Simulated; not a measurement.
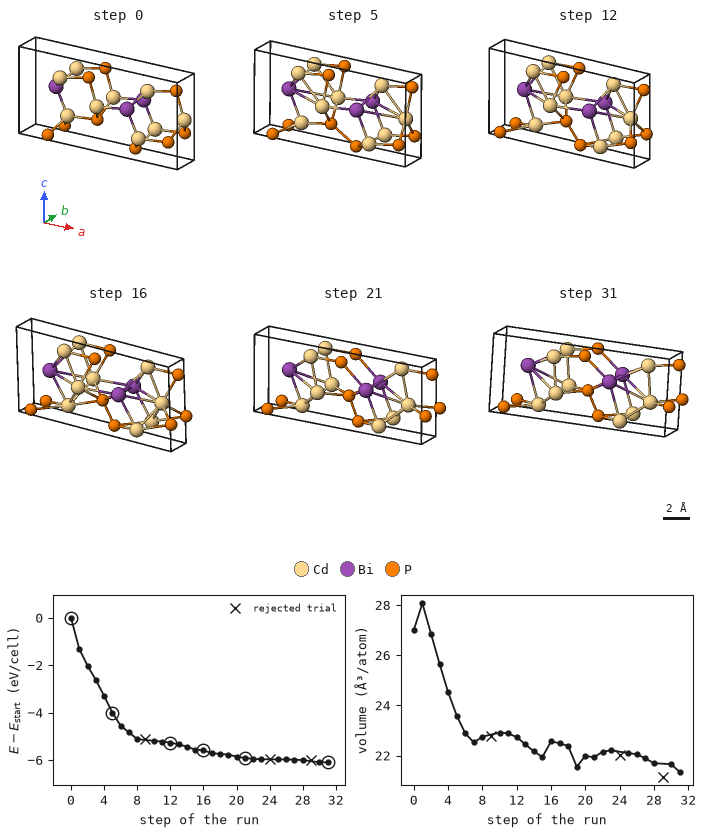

Frames of a relaxation of a crystal of Cd3BiP3 (built on the In3AsSe3-8 type type), marked on the history of the run. A ball-and-stick model of the conventional cell (2 times the calculation's cell), seen slightly off an axis. Lengths and directions refer to the drawn axes.

Level of theory: DFT, PBEsol, plane waves, PAW.

Input
```yaml
crystal:
  lattice:
    - [6.75336125, -2.01003997, 0.0]
    - [6.75336125, 2.01003997, 0.0]
    - [-1.07644635, 0.0, 6.96582585]
  atoms:
    - { symbol: Cd, position: [0.2462815, 0.2462815, 0.746516] }
    - { symbol: Cd, position: [0.509405, 0.509405, 0.488381] }
    - { symbol: Cd, position: [0.7412275, 0.7412275, 0.253186] }
    - { symbol: Bi, position: [0.318218, 0.318218, 0.43747] }
    - { symbol: P, position: [0.559721, 0.559721, 0.172654] }
    - { symbol: P, position: [0.817327, 0.817327, 0.941378] }
    - { symbol: P, position: [0.057816, 0.057816, 0.710415] }
kpoints:
  mp_grid: { grid: [6, 6, 4] }
hamiltonian:
  xc: pbesol
scf:
  occupations: { method: fermi_dirac, width: 0.03 }
relax:
  f_tol: 0.01
  cell: {}
  max_steps: 120
```

Command:
```bash
dft run input.yaml --threads 4 --pin off --max-ram 4608MiB --backend cpu --events-out ev --progress --plain --runs-dir out
```

> What happens along the run?

The run was cut off at its time limit before the relaxation converged, so the last structure is only a point on the way. Cd2 moves most relative to the cell: 2.02 Å roughly along [−1 0 −1]. By element the largest moves are Cd 2.02 Å, P 1.50 Å, Bi 0.30 Å. The drawn cell changes as follows: a 13.507 → 14.843 Å (+9.9 %), b 4.020 → 3.172 Å (−21.1 %), c 7.049 → 6.348 Å (−9.9 %), β 98.8° → 90.6°; the volume changes by −21.0 %. Near-neighbour distances that change, for instance: Cd2–Bi4 2.552 → 4.673 Å, Cd1–P7 2.519 → 4.402 Å, Cd3–P6 2.565 → 4.315 Å, P5–P6 3.973 → 2.225 Å. New bonds form, among them: Cd1–Bi4 (4.82 → 3.45 Å), Cd1–Cd2 (3.98 → 2.90 Å), P5–P6 (3.97 → 2.23 Å), P6–P7 (3.85 → 2.18 Å). Bonds break, among them: Cd1–P7 (2.52 → 4.40 Å), Cd2–Bi4 (2.55 → 4.67 Å), Cd2–P5 (2.42 → 4.01 Å), Cd3–P6 (2.56 → 4.31 Å). Bond angles that change, for instance: Bi4–Cd3–Bi4 105.3° → 56.1°, Cd3–Bi4–Cd3 105.3° → 56.1°, P6–Cd1–P6 104.7° → 67.6°. The space group stays Cm (No. 8). After 28 accepted moves (31 points after the start) the energy has fallen by 6.095 eV per cell of the calculation. The largest force component goes from 2.9 to 0.28 eV/Å. Pressure: 5.64 GPa at the start and 0.56 GPa at the end. The line search rejected the trial steps at points 9, 24, 29 of the run. From step 0 to 5: P atoms move most (0.75 Å), volume −12.6 %, energy −3.996 eV per cell of the calculation. From step 5 to 12: P6 moves most (0.59 Å), volume −3.7 %, energy −1.267 eV per cell of the calculation. From step 12 to 16: P7 moves most (0.40 Å), volume −0.7 %, energy −0.321 eV per cell of the calculation. From step 16 to 21: Cd2 moves most (0.49 Å), volume −2.8 %, energy −0.327 eV per cell of the calculation. From step 21 to 31: Cd2 moves most (0.33 Å), volume −2.7 %, energy −0.183 eV per cell of the calculation.

```json
{"step": "0", "E − E(0), meV/atom": "0.00", "largest force component, eV/Å": "2.8942", "pressure, GPa": "5.64", "volume, Å³/atom": "27.017", "note": ""}
{"step": "1", "E − E(0), meV/atom": "-186.36", "largest force component, eV/Å": "1.1629", "pressure, GPa": "0.66", "volume, Å³/atom": "28.068", "note": ""}
{"step": "2", "E − E(0), meV/atom": "-288.48", "largest force component, eV/Å": "0.7857", "pressure, GPa": "-0.70", "volume, Å³/atom": "26.863", "note": ""}
{"step": "3", "E − E(0), meV/atom": "-373.65", "largest force component, eV/Å": "1.0628", "pressure, GPa": "-1.71", "volume, Å³/atom": "25.662", "note": ""}
{"step": "4", "E − E(0), meV/atom": "-470.04", "largest force component, eV/Å": "1.5469", "pressure, GPa": "-2.27", "volume, Å³/atom": "24.529", "note": ""}
{"step": "5", "E − E(0), meV/atom": "-570.88", "largest force component, eV/Å": "1.8537", "pressure, GPa": "-2.10", "volume, Å³/atom": "23.599", "note": ""}
{"step": "6", "E − E(0), meV/atom": "-649.94", "largest force component, eV/Å": "1.5454", "pressure, GPa": "-0.77", "volume, Å³/atom": "22.887", "note": ""}
{"step": "7", "E − E(0), meV/atom": "-689.93", "largest force component, eV/Å": "0.7142", "pressure, GPa": "0.90", "volume, Å³/atom": "22.525", "note": ""}
{"step": "8", "E − E(0), meV/atom": "-730.34", "largest force component, eV/Å": "0.3980", "pressure, GPa": "0.88", "volume, Å³/atom": "22.757", "note": ""}
{"step": "9", "E − E(0), meV/atom": "-727.12", "largest force component, eV/Å": "0.6866", "pressure, GPa": "1.15", "volume, Å³/atom": "22.768", "note": "rejected"}
{"step": "10", "E − E(0), meV/atom": "-741.06", "largest force component, eV/Å": "0.3332", "pressure, GPa": "0.36", "volume, Å³/atom": "22.918", "note": ""}
{"step": "11", "E − E(0), meV/atom": "-745.32", "largest force component, eV/Å": "0.1873", "pressure, GPa": "0.07", "volume, Å³/atom": "22.891", "note": ""}
{"step": "12", "E − E(0), meV/atom": "-751.81", "largest force component, eV/Å": "0.1894", "pressure, GPa": "-0.14", "volume, Å³/atom": "22.736", "note": ""}
{"step": "13", "E − E(0), meV/atom": "-762.61", "largest force component, eV/Å": "0.3024", "pressure, GPa": "-0.17", "volume, Å³/atom": "22.454", "note": ""}
{"step": "14", "E − E(0), meV/atom": "-775.80", "largest force component, eV/Å": "0.4319", "pressure, GPa": "0.00", "volume, Å³/atom": "22.165", "note": ""}
{"step": "16", "E − E(0), meV/atom": "-797.74", "largest force component, eV/Å": "0.5690", "pressure, GPa": "-0.27", "volume, Å³/atom": "22.566", "note": ""}
{"step": "17", "E − E(0), meV/atom": "-815.72", "largest force component, eV/Å": "0.3077", "pressure, GPa": "-0.14", "volume, Å³/atom": "22.496", "note": ""}
{"step": "18", "E − E(0), meV/atom": "-819.56", "largest force component, eV/Å": "0.3793", "pressure, GPa": "-1.03", "volume, Å³/atom": "22.380", "note": ""}
{"step": "19", "E − E(0), meV/atom": "-824.56", "largest force component, eV/Å": "1.0414", "pressure, GPa": "1.96", "volume, Å³/atom": "21.558", "note": ""}
{"step": "20", "E − E(0), meV/atom": "-835.63", "largest force component, eV/Å": "0.1390", "pressure, GPa": "0.25", "volume, Å³/atom": "21.993", "note": ""}
{"step": "21", "E − E(0), meV/atom": "-844.50", "largest force component, eV/Å": "0.2072", "pressure, GPa": "0.30", "volume, Å³/atom": "21.936", "note": ""}
{"step": "22", "E − E(0), meV/atom": "-849.58", "largest force component, eV/Å": "0.2782", "pressure, GPa": "0.06", "volume, Å³/atom": "22.153", "note": ""}
{"step": "23", "E − E(0), meV/atom": "-852.01", "largest force component, eV/Å": "0.1598", "pressure, GPa": "-0.24", "volume, Å³/atom": "22.212", "note": ""}
{"step": "24", "E − E(0), meV/atom": "-851.84", "largest force component, eV/Å": "0.1089", "pressure, GPa": "0.37", "volume, Å³/atom": "22.014", "note": "rejected"}
{"step": "25", "E − E(0), meV/atom": "-853.10", "largest force component, eV/Å": "0.0388", "pressure, GPa": "-0.02", "volume, Å³/atom": "22.102", "note": ""}
{"step": "27", "E − E(0), meV/atom": "-854.50", "largest force component, eV/Å": "0.1848", "pressure, GPa": "0.03", "volume, Å³/atom": "21.892", "note": ""}
{"step": "28", "E − E(0), meV/atom": "-857.42", "largest force component, eV/Å": "0.4137", "pressure, GPa": "0.07", "volume, Å³/atom": "21.697", "note": ""}
{"step": "29", "E − E(0), meV/atom": "-857.32", "largest force component, eV/Å": "0.7854", "pressure, GPa": "0.61", "volume, Å³/atom": "21.157", "note": "rejected"}
{"step": "30", "E − E(0), meV/atom": "-869.93", "largest force component, eV/Å": "0.2468", "pressure, GPa": "-0.33", "volume, Å³/atom": "21.662", "note": ""}
{"step": "31", "E − E(0), meV/atom": "-870.71", "largest force component, eV/Å": "0.2806", "pressure, GPa": "0.56", "volume, Å³/atom": "21.349", "note": ""}
```

Cost: the PBEsol relaxation behind this (7 atoms in its input) was stopped at its time limit after 5.7 min of wall time on 4 threads of Arm Neoverse V1, with a peak memory of 0.88 GiB. The host was shared, and the program was a development build.
